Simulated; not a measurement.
# Electroresistance of Ru/BeO/Pt, part 4 of 6

Wanted: the change of resistance of Ru/BeO/Pt with the barrier's polarity. The lower electrode is Ru hcp(0001), the upper one Pt fcc(111); the barrier is BeO wurtzite(0001) (whole bilayers). In the first transport cell, after relaxation, the nearest pair of electrode and barrier is Ru–O at 2.14 Å, along the normal, at the lower face and Pt–Be at 2.40 Å, along the normal, at the upper one. All share a net of side 2.71 Å, which strains the lower electrode by -0.4 %, the upper one by -3.5 % and the barrier by +0.0 %, against typed lattice constants near PBE's. The first steps treat the bulk electrodes alone.

PBE DFT, plane waves, PAW files (the session's first sound run).

So far. Step 4 (Relaxing the interfaces, polarity O face on the lower …): The largest force component on a free atom ends at 0.016 eV/Å. The work functions of the outer faces are 4.96 and 5.76 eV. Step 5 (T(E) of the junction, polarity O face on the lower …): At the Fermi level the transmission is 2.9e-5, as a zone mean for one spin on this coarse mesh. At the Fermi level the layers of this cell's barrier hold from 1.5e-4 to 0.043 states an eV and atom.

## (6) Conductance on a fine mesh, polarity O face on the lower electrode, gap between the electrodes 11.65 Å

Level of this step: PBE DFT, plane waves, PAW files; ballistic transmission by layer matching between semi-infinite leads.

The conductance needs T(E) within ten thermal energies of the Fermi level, on steps under 1.5 kT, and a finer mesh (36×36), since the current can rest on few wavevectors.

input.yaml

```yaml
crystal:
  lattice:
    - [2.71, 0.0, 0.0]
    - [-1.355, 2.3469288443, 0.0]
    - [0.0, 0.0, 63.911234409]
  atoms:
    - { symbol: Ru, position: [0.33333333, 0.66666667, 0.1095269097] }
    - { symbol: Ru, position: [0.0, 0.0, 0.1432179767] }
    - { symbol: Ru, position: [0.33333333, 0.66666667, 0.1769090436] }
    - { symbol: Ru, position: [0.0, 0.0, 0.2106001106] }
    - { symbol: Ru, position: [0.33333333, 0.66666667, 0.2442911775] }
    - { symbol: Ru, position: [0.0, 0.0, 0.2779822445] }
    - { symbol: Ru, position: [0.33333333, 0.66666667, 0.3116733114] }
    - { symbol: Ru, position: [0.0, 0.0, 0.3453643784] }
    - { symbol: Ru, position: [0.33333333, 0.66666667, 0.3790554453] }
    - { symbol: Ru, position: [0.0, 0.0, 0.4127465123] }
    - { symbol: Ru, position: [0.33333333, 0.66666667, 0.4449992502] }
    - { symbol: O, position: [0.33333333, 0.66666667, 0.478433323] }
    - { symbol: Be, position: [0.66666667, 0.33333333, 0.4861128808] }
    - { symbol: O, position: [0.66666667, 0.33333333, 0.5125243385] }
    - { symbol: Be, position: [0.33333333, 0.66666667, 0.5207498194] }
    - { symbol: O, position: [0.33333333, 0.66666667, 0.5470012432] }
    - { symbol: Be, position: [0.66666667, 0.33333333, 0.5552277285] }
    - { symbol: O, position: [0.66666667, 0.33333333, 0.5815345585] }
    - { symbol: Be, position: [0.33333333, 0.66666667, 0.5897578557] }
    - { symbol: Pt, position: [0.33333333, 0.66666667, 0.6273052352] }
    - { symbol: Pt, position: [0.66666667, 0.33333333, 0.6657839713] }
    - { symbol: Pt, position: [0.0, 0.0, 0.7032321578] }
    - { symbol: Pt, position: [0.33333333, 0.66666667, 0.7406803443] }
    - { symbol: Pt, position: [0.66666667, 0.33333333, 0.7781285308] }
    - { symbol: Pt, position: [0.0, 0.0, 0.8155767173] }
    - { symbol: Pt, position: [0.33333333, 0.66666667, 0.8530249038] }
    - { symbol: Pt, position: [0.66666667, 0.33333333, 0.8904730903] }
kpoints:
  mp_grid: { grid: [12, 12, 1] }
scf:
  occupations: { method: fermi_dirac, width: 0.1 }
  max_iter: 150
hamiltonian:
  xc: pbe
output:
  transmission:
    kmesh: [36, 36]
    e_range: [-0.26, 0.27]
    de: 0.0375
    leads: [[4, 6], [23, 24]]
```

On the command line:

```console
> dft run input.yaml --threads 4 --pin off --max-ram 12288MiB --backend cpu --events-out ev --progress --plain --runs-dir out
```

Numbers of over 12 decimals in the logs are rounded to 6 here.

The program printed:

```text
[...]
Crystal: 27 atoms, lattice volume = 406.487 Å³
Basis set: ecut = 420 eV, 8031 PW (Γ)
Bands: 212, of which v1, the nominal top of the filled ones, is band 176 counted from 1 (175 counted from 0)
Symmetry: 6 space group operations
[...]
k-points: 19 of 144 (time reversal used)
[...]
SCF iter   1: F=—  HF=-167500.013007 eV  |F-HF|=—  |Δ(HF+E_count)|=         —  Δρ=2.10e-2  dr2=1.28e2  ethr=1.77e-3  ⟨swp⟩=7.2  Hψ=16197  notcnv=0  defer=108
[...]
SCF iter  12: F=-167499.648888 eV  HF=-167499.648888 eV  |F-HF|=4.03e-8  |Δ(HF+E_count)|=   5.24e-9  Δρ=1.31e-6  dr2=4.19e-8  ethr=2.84e-11  ⟨swp⟩=12.1  Hψ=11154  notcnv=0
SCF 1 converged in 12 iterations: F = -167499.648888 eV  dr2 = 4.19e-8
[...]
transmission: 788 of 7874 steps passed
transmission: 1575 of 7874 steps passed
[...]
transmission: 7874 of 7874 steps passed
SCF converged after 12 iterations
Free energy (F): -167499.648888 eV
[...]
Internal energy: -167498.966087 eV  (E = F + TS)
E sigma→0 (E₀):  -167499.307487 eV
Entropy (-TS):   -0.682802 eV (-25.289 meV/atom)
Fermi energy:    15.687221 eV
[...]
--- Band table (eV; the first three rows and the last of 19) ---
  k-point 0: bands = [... 172 lower, 14.6852, 14.6900, 14.7020, 14.7020, 14.8845, 14.9815, 14.9815, 15.0386, ... 32 higher]
  k-point 1: bands = [... 172 lower, 14.4265, 14.5103, 14.5704, 14.6042, 14.6810, 14.8358, 14.8953, 14.9685, ... 32 higher]
  k-point 2: bands = [... 172 lower, 14.4063, 14.4415, 14.4737, 14.4838, 14.6022, 14.6080, 14.6679, 14.8754, ... 32 higher]
  k-point 18: bands = [... 172 lower, 15.4003, 15.9265, 16.2872, 16.4812, 16.6621, 16.6731, 16.7239, 16.7386, ... 32 higher]
--- Transmission ---
  basis      : 55 plane waves across, 62 finite elements along
  points     : 127, standing for a mesh of 36 x 36
  filling    : by the input's occupations and mesh, since the crystals that have channels conduct as metals do. If one of these is a semiconductor, that mesh has misplaced its level
[...]
filled         : 9.3 meV over the level at which it is neutral
    channels       : 1.344136e0 a spin
    conductance    : 1.6394e15 S/m² at 300 K; may be off by some 0.0 % by where its bands' edges are placed, 3.5 % from the k-mesh, 0.3 % from the distance to neutral
    slowest decay  : 0.0531 /Å at (0.3056, 0.0000)
[...]
filled         : 34.1 meV over the level at which it is neutral
    channels       : 1.185185e0 a spin
[...]
slowest decay  : 0.0086 /Å at (0.3333, 0.2778)
  junction   : crystal 0 to crystal 1, 17.39 to 47.84 Å
    transmission   : 3.906238e-5 a spin
    conductance    : 4.8228e10 S/m² at 300 K (3.6355e10 on every other point, 4.3875e10 on every other energy)
    error estimate : 9.0 % from the energy spacing and 186.2 % from band edges of the leads and from resonances (wavevectors taken as independent; lower de), 54.4 % from the k-mesh, 115.1 % from the steps of its leads' Hamiltonians or their offsets (lay more layers), 4.0 % from the distance to neutral
    resistance     : 2.0734e1 Ω µm² beyond half of each lead's own
```

It took 4.1 min on 4 threads of Arm Neoverse V2, shared host; peak memory 2.5 GiB; 12 min of CPU time.

Numbers from this step:

| Item | Value |
| --- | --- |
| transmission at the Fermi level (a spin, zone mean) | 3.91e-5 |
| channels of the lower lead | 1.344 |
| channels of the upper lead | 1.185 |
| ballistic conductance of the lower lead | 1.64e15 S/m² |
| ballistic conductance of the upper lead | 1.46e15 S/m² |
| junction conductance | 4.82e10 S/m² |
| error estimates by source, in the log's order | 9, 186.2, 54.4, 115.1, 4 % |
| resistance-area product beyond the leads | 20.73 Ω um² |

One spin. Table of transmission, zone mean by energy, zero at the Fermi level:

```csv
energy (eV),"transmission, zone mean"
-0.260,5.8e-5
-0.223,4.2e-5
-0.185,4.1e-5
-0.147,4.3e-5
-0.110,4.0e-5
-0.072,3.6e-5
-0.035,3.6e-5
0.003,3.9e-5
0.040,4.2e-5
0.077,4.1e-5
0.115,5.6e-5
0.152,9.6e-5
0.190,2.4e-5
0.228,2.4e-5
0.265,2.1e-5
```

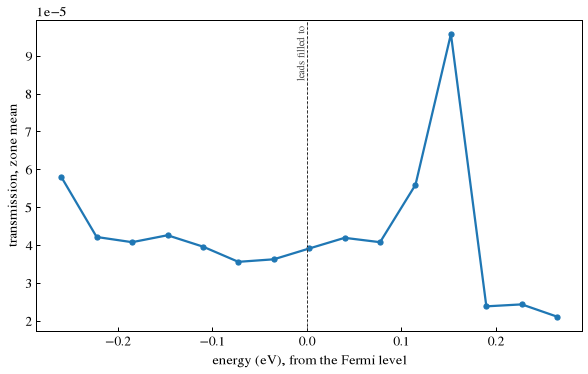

Transmission, zone mean against energy.

One spin. Table of open channels, zone mean by energy, zero at the Fermi level:

```csv
energy (eV),lower lead,upper lead
-0.260,1.43,1.74
-0.223,1.42,1.66
-0.185,1.48,1.64
-0.147,1.46,1.59
-0.110,1.43,1.46
-0.072,1.39,1.39
-0.035,1.35,1.28
0.003,1.34,1.19
0.040,1.31,1.12
0.077,1.32,1.04
0.115,1.40,1.03
0.152,1.37,1.01
0.190,1.34,0.977
0.228,1.33,0.972
0.265,1.32,0.944
```

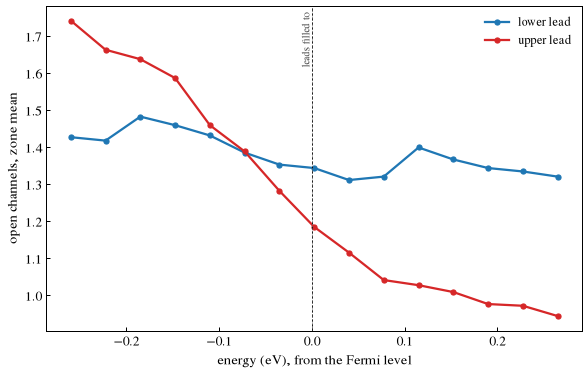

Open channels, zone mean, plotted against energy.

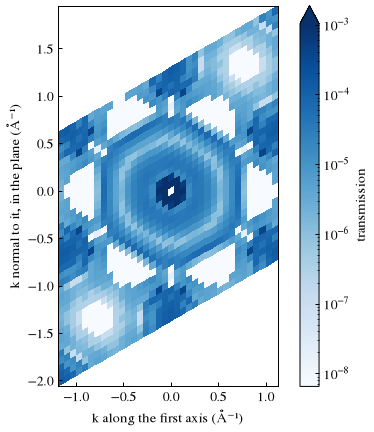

Transmission over k1 and k2. At 0.0025 eV from the Fermi level; zeros and values more than six decades under the largest are shown at that floor.

G = 4.8e10 S/m² (1/G = 20.7 Ω µm²). Apart from band edges and resonances, the largest error estimate is 115 %, from the leads' potential steps. For edges and narrow resonances that could lie between the energies solved the program puts 186 %, while dropping every other energy moves G by 9 %. In the worse lead the potential repeats within 49 meV, which the program flags as too much for a lead, so G carries that doubt. By hand, Landauer's formula with T at one energy: G = (e²/h) ΣT / A = 3.874e-5 S × 7.8e-5 / 6.360 Å² = 4.8e10 S/m², with T summed over both spins. The printed value averages T over the Fermi window and is 1.0 times this.

## (7) Relaxing the interfaces, polarity Be face on the lower electrode

This step: PBE DFT, plane waves, PAW files.

System of this step: Ru/BeO/Pt. The cell holds 16 atoms: 4 Ru, 4 Be, 4 O and 4 Pt. Its edges and angles: a = 2.710 Å, b = 2.710 Å, c = 41.176 Å, α = 90.0°, β = 90.0°, γ = 120.0°. Vacuum lies along c.

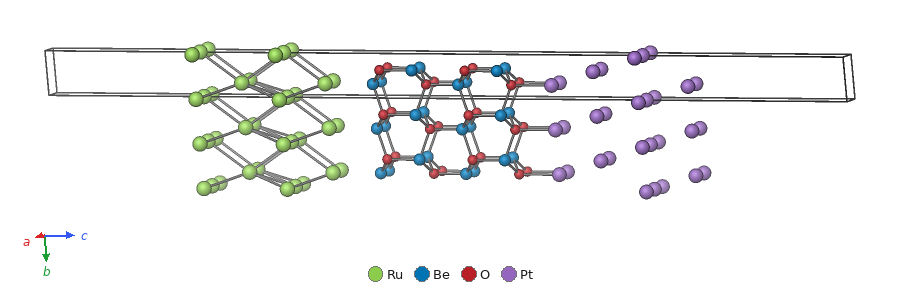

The cell of this step (ruthenium green, beryllium blue, oxygen red, platinum purple). Bonds to atoms that aren't drawn are left out. 2×3×1 cells are drawn. Some periodic images of atoms are drawn too.

The new interface needs a relaxation of its own, since bond lengths at the faces set the dipole and the overlap. A short slab in vacuum serves: only the barrier and the layers next to it are taken over, and later cells can add or drop layers in the barrier's middle. The dipole correction removes the field that unlike faces would set up across the vacuum.

input.yaml

```yaml
crystal:
  lattice:
    - [2.71, 0.0, 0.0]
    - [-1.355, 2.3469288443, 0.0]
    - [0.0, 0.0, 41.17568952]
  atoms:
    - { symbol: Ru, position: [0.0, 0.0, 0.1942893997] }
    - { symbol: Ru, position: [0.33333333, 0.66666667, 0.2465173101] }
    - { symbol: Ru, position: [0.0, 0.0, 0.2987452204] }
    - { symbol: Ru, position: [0.33333333, 0.66666667, 0.3509731308] }
    - { symbol: Be, position: [0.33333333, 0.66666667, 0.4109599829] }
    - { symbol: O, position: [0.66666667, 0.33333333, 0.4241036608] }
    - { symbol: Be, position: [0.66666667, 0.33333333, 0.4643895678] }
    - { symbol: O, position: [0.33333333, 0.66666667, 0.4775332457] }
    - { symbol: Be, position: [0.33333333, 0.66666667, 0.5178191528] }
    - { symbol: O, position: [0.66666667, 0.33333333, 0.5309628307] }
    - { symbol: Be, position: [0.66666667, 0.33333333, 0.5712487377] }
    - { symbol: O, position: [0.33333333, 0.66666667, 0.5843924156] }
    - { symbol: Pt, position: [0.33333333, 0.66666667, 0.6346647978] }
    - { symbol: Pt, position: [0.66666667, 0.33333333, 0.6916800653] }
    - { symbol: Pt, position: [0.0, 0.0, 0.7486953328] }
    - { symbol: Pt, position: [0.33333333, 0.66666667, 0.8057106003] }
kpoints:
  mp_grid: { grid: [12, 12, 1] }
scf:
  occupations: { method: fermi_dirac, width: 0.1 }
  max_iter: 150
hamiltonian:
  xc: pbe
efield:
  axis: 3
  dipole_correction: true
relax:
  f_tol: 0.04
  max_steps: 90
output:
  forces: true
```

The program printed:

```text
[...]
Crystal: 16 atoms, lattice volume = 261.885 Å³
Basis set: ecut = 420 eV, 5183 PW (Γ), exchange–correlation on 40×40×576 points (8 copies of the dense FFT grid, shifted against one another)
Bands: 101, of which v1, the nominal top of the filled ones, is band 84 counted from 1 (83 counted from 0)
Symmetry: 6 space group operations
[...]
k-points: 19 of 144 (time reversal used)
[...]
SCF iter   1: F=—  HF=-76262.517947 eV  |F-HF|=—  |Δ(HF+E_count)|=         —  Δρ=7.61e-2  dr2=1.76e3  ethr=1.77e-3  p=0.089 e·Å  D=6.13e-2 V/Å  ΔV_dip=-2.53 eV  dr2_dipole=2.19e3  V_vac-E_F(+/−)=3.27/5.80 eV  ⟨swp⟩=7.7  Hψ=8589  notcnv=0  defer=36
[...]
SCF iter  12: F=-76255.428821 eV  HF=-76255.428853 eV  |F-HF|=3.18e-5  |Δ(HF+E_count)|=   1.88e-5  Δρ=3.75e-5  dr2=2.15e-5  ethr=2.38e-8  p=-0.023 e·Å  D=-1.59e-2 V/Å  ΔV_dip=0.65 eV  dr2_dipole=1.19e-5  V_vac-E_F(+/−)=5.80/5.15 eV  ⟨swp⟩=3.6  Hψ=7888  notcnv=0
SCF 1 converged in 12 iterations: F = -76255.428821 eV  dr2 = 2.15e-5
[...]
relax step   1: F+E_penalty+E_count = -76255.42882146 eV  Δ(F+E_penalty+E_count) = +0.000e0 eV  max|allowed force component| = 1.697e0 eV/Å  Δτ_max = 0.0000 Å  (12 SCF iters, dr2 threshold 4.00e-5 eV, accepted)
[...]
SCF iter   1: F=—  HF=-76255.654597 eV  |F-HF|=—  |Δ(HF+E_count)|=         —  Δρ=1.57e-2  dr2=9.40e0  ethr=3.10e-3  p=-0.023 e·Å  D=-1.59e-2 V/Å  ΔV_dip=0.65 eV  dr2_dipole=7.32e0  V_vac-E_F(+/−)=5.80/5.15 eV  ⟨swp⟩=5.6  Hψ=4990  notcnv=0  defer=29
[...]
SCF iter   7: F=-76255.538963 eV  HF=-76255.539034 eV  |F-HF|=7.08e-5  |Δ(HF+E_count)|=   1.03e-5  Δρ=8.67e-5  dr2=6.78e-5  ethr=5.95e-8  p=-0.027 e·Å  D=-1.89e-2 V/Å  ΔV_dip=0.78 eV  dr2_dipole=2.00e-5  V_vac-E_F(+/−)=5.85/5.07 eV  ⟨swp⟩=3.6  Hψ=7732  notcnv=0
SCF 2 converged in 7 iterations: F = -76255.538963 eV  dr2 = 6.78e-5
relax step   2: F+E_penalty+E_count = -76255.53896325 eV  Δ(F+E_penalty+E_count) = -1.101e-1 eV  max|allowed force component| = 6.917e-1 eV/Å  Δτ_max = 0.1937 Å  (7 SCF iters, dr2 threshold 1.00e-4 eV, accepted)
[...]
SCF iter   6: F=-76255.581579 eV  HF=-76255.581598 eV  |F-HF|=1.89e-5  |Δ(HF+E_count)|=   4.01e-6  Δρ=6.23e-5  dr2=2.78e-5  ethr=1.78e-8  p=-0.026 e·Å  D=-1.78e-2 V/Å  ΔV_dip=0.73 eV  dr2_dipole=1.91e-6  V_vac-E_F(+/−)=5.82/5.09 eV  ⟨swp⟩=3.5  Hψ=8033  notcnv=0
SCF 3 converged in 6 iterations: F = -76255.581579 eV  dr2 = 2.78e-5
[...]
relax step   3: F+E_penalty+E_count = -76255.58157950 eV  Δ(F+E_penalty+E_count) = -4.262e-2 eV  max|allowed force component| = 3.853e-1 eV/Å  Δτ_max = 0.0847 Å  (6 SCF iters, dr2 threshold 2.99e-5 eV, accepted)
[...]
relax step   4: F+E_penalty+E_count = -76255.59767843 eV  Δ(F+E_penalty+E_count) = -1.610e-2 eV  max|allowed force component| = 4.347e-1 eV/Å  Δτ_max = 0.0787 Å  (7 SCF iters, dr2 threshold 2.47e-5 eV, accepted)
[...]
relax step   5: F+E_penalty+E_count = -76255.60895134 eV  Δ(F+E_penalty+E_count) = -1.127e-2 eV  max|allowed force component| = 6.618e-2 eV/Å  Δτ_max = 0.0329 Å  (6 SCF iters, dr2 threshold 5.86e-5 eV, accepted)
SCF iter   1: F=—  HF=-76255.609125 eV  |F-HF|=—  |Δ(HF+E_count)|=         —  Δρ=6.44e-4  dr2=6.60e-3  ethr=4.87e-5  p=-0.026 e·Å  D=-1.78e-2 V/Å  ΔV_dip=0.73 eV  dr2_dipole=2.51e-3  V_vac-E_F(+/−)=5.82/5.08 eV  ⟨swp⟩=2.2  Hψ=3547  notcnv=0  defer=56
[...]
SCF iter   8: F=-76255.609196 eV  HF=-76255.609196 eV  |F-HF|=4.73e-9  |Δ(HF+E_count)|=   6.75e-8  Δρ=2.18e-6  dr2=3.41e-8  ethr=5.95e-11  p=-0.026 e·Å  D=-1.78e-2 V/Å  ΔV_dip=0.73 eV  dr2_dipole=2.18e-10  V_vac-E_F(+/−)=5.82/5.08 eV  ⟨swp⟩=5.0  Hψ=6657  notcnv=0
SCF 6 converged in 8 iterations: F = -76255.609196 eV  dr2 = 3.41e-8
relax step   6: F+E_penalty+E_count = -76255.60919631 eV  Δ(F+E_penalty+E_count) = -2.450e-4 eV  max|allowed force component| = 3.781e-2 eV/Å  Δτ_max = 0.0075 Å  (8 SCF iters, accepted)
SCF converged after 8 iterations
Free energy (F): -76255.609196 eV
[...]
Internal energy: -76255.241217 eV  (E = F + TS)
E sigma→0 (E₀):  -76255.425207 eV
Entropy (-TS):   -0.367979 eV (-22.999 meV/atom)
Fermi energy:    10.248807 eV
Dipole field:    D = -0.017793 V/Å  (p = -0.025752 e·Å, saw-weighted, corrected)
Work function:   Φ+ = 5.8175 eV   Φ− = 5.0848 eV
[...]
--- Forces (eV/Å), atoms counted from 1 ---
  atom   1  Ru     0.00000000    -0.00000000    -0.00164152
  atom   2  Ru     0.00000000    -0.00000000     0.00618983
  atom   3  Ru     0.00000000     0.00000000    -0.00139085
  atom   4  Ru     0.00000000    -0.00000000     0.00551899
  atom   5  Be     0.00000000    -0.00000000     0.00119040
  atom   6  O     -0.00000000    -0.00000000    -0.03311131
  atom   7  Be     0.00000000     0.00000000     0.01648638
  atom   8  O      0.00000000     0.00000000    -0.01320520
  atom   9  Be     0.00000000    -0.00000000     0.00463953
  atom  10  O      0.00000000    -0.00000000     0.03780708
  atom  11  Be    -0.00000000     0.00000000    -0.00797686
  atom  12  O      0.00000000     0.00000000    -0.01065033
  atom  13  Pt     0.00000000     0.00000000    -0.00506357
  atom  14  Pt     0.00000000     0.00000000     0.00079118
  atom  15  Pt     0.00000000    -0.00000000    -0.00004999
  atom  16  Pt     0.00000000    -0.00000000     0.00048698
  max |Σ_I F_I| component: 2.07e-5 eV/Å
--- Relaxed structure (6 steps of the walk, 6 accepted, 0 SCFs on fresh bases) ---
  F+E_penalty+E_count = -76255.60919631 eV   max|allowed force component| = 3.781e-2 eV/Å
  atoms:
    - { symbol: Ru, position: [1.1564823207644573e-17, -4.85722573273506e-17, 0.192089] }
    - { symbol: Ru, position: [0.333333, 0.666667, 0.242844] }
    - { symbol: Ru, position: [1.1564823207644573e-17, -4.85722573273506e-17, 0.294955] }
    - { symbol: Ru, position: [0.333333, 0.666667, 0.346205] }
    - { symbol: Be, position: [0.333333, 0.666667, 0.411325] }
    - { symbol: O, position: [0.666667, 0.333333, 0.423220] }
    - { symbol: Be, position: [0.666667, 0.333333, 0.464845] }
    - { symbol: O, position: [0.333333, 0.666667, 0.476817] }
    - { symbol: Be, position: [0.333333, 0.666667, 0.518314] }
    - { symbol: O, position: [0.666667, 0.333333, 0.530248] }
    - { symbol: Be, position: [0.666667, 0.333333, 0.572134] }
    - { symbol: O, position: [0.333333, 0.666667, 0.582995] }
    - { symbol: Pt, position: [0.333333, 0.666667, 0.637260] }
    - { symbol: Pt, position: [0.666667, 0.333333, 0.695026] }
    - { symbol: Pt, position: [1.1564823207644573e-17, -4.85722573273506e-17, 0.753073] }
    - { symbol: Pt, position: [0.333333, 0.666667, 0.811334] }
```

Elapsed: 57 s, on 4 threads; peak memory 1.1 GiB; 3.7 min of CPU time.

The steps of the relaxation:

```csv
step,energy less that of the first step (eV),largest force component (eV/Å)
1,0.0000,1.6972
2,-0.1101,0.6917
3,-0.1528,0.3853
4,-0.1689,0.4347
5,-0.1801,0.0662
6,-0.1804,0.0378
```

The run keeps the 6 symmetry operations that it works with, so distortions that break them were not tested.

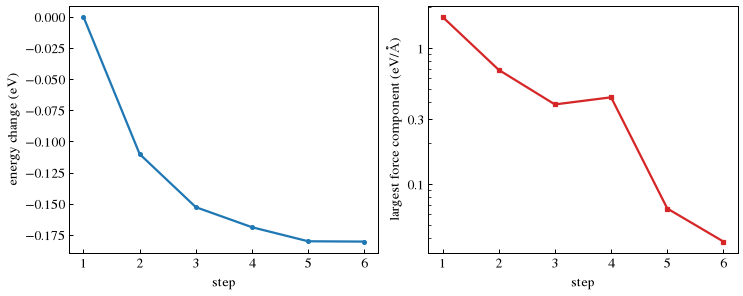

Energy and largest force along the relaxation.

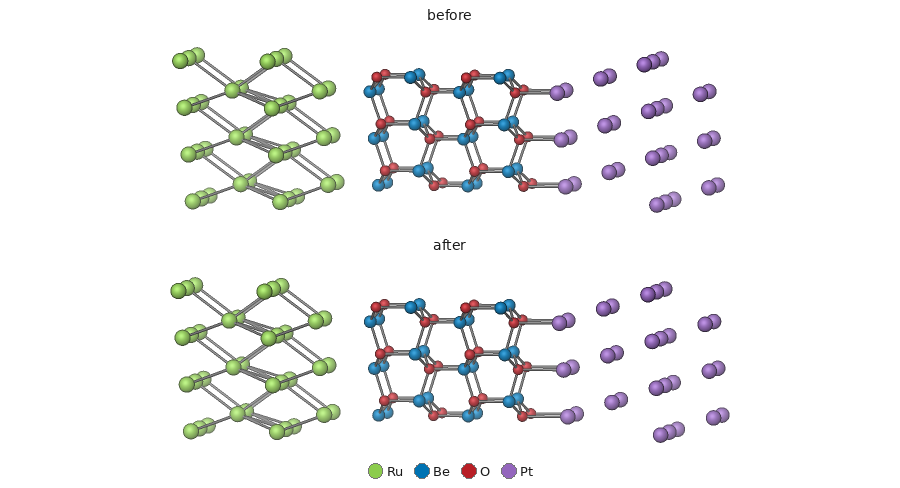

Before and after, at one scale. Bonds to atoms that aren't drawn are left out.

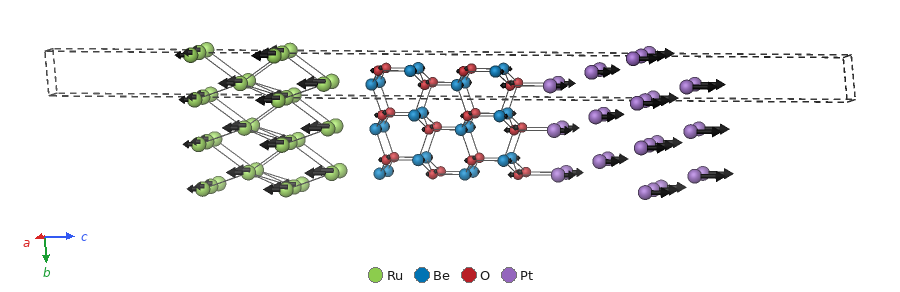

Displacements in the relaxation, exaggerated; the longest in the cell stands for 0.23 Å. Bonds to atoms that aren't drawn are left out. 2×3×1 cells are drawn. Some periodic images of atoms are drawn too.

The atoms that moved most (Å):

```csv
atom,dx,dy,dz,length
Pt16,0.000,0.000,0.232,0.232
Ru4,0.000,0.000,-0.196,0.196
Pt15,0.000,0.000,0.180,0.180
Ru3,0.000,0.000,-0.156,0.156
Ru2,0.000,0.000,-0.151,0.151
Pt14,0.000,0.000,0.138,0.138
Pt13,0.000,0.000,0.107,0.107
Ru1,0.000,0.000,-0.091,0.091
```

Numbers from this step:

```yaml
free_energy: -76255.6092 eV
fermi_energy: 10.25 eV
work_function_upper_face: 5.817 eV
work_function_lower_face: 5.085 eV
dipole_moment: -0.02575 e·Å
dipole_field: -0.01779 V/Å
```

The largest force component on a free atom ends at 0.038 eV/Å. The work functions of the outer faces are 5.08 and 5.82 eV.

(Continued in part 5 of 6.)

[Logs are printed without paths, hosts, clocks, repeated set-up lines and the standing remarks that a program may print on its own settings, such as how far it seeks lower states.]

[Hosts, paths, dates, database ids (printed as entryN), source tags and the programs' standing remarks are cut or masked in the printed files.]
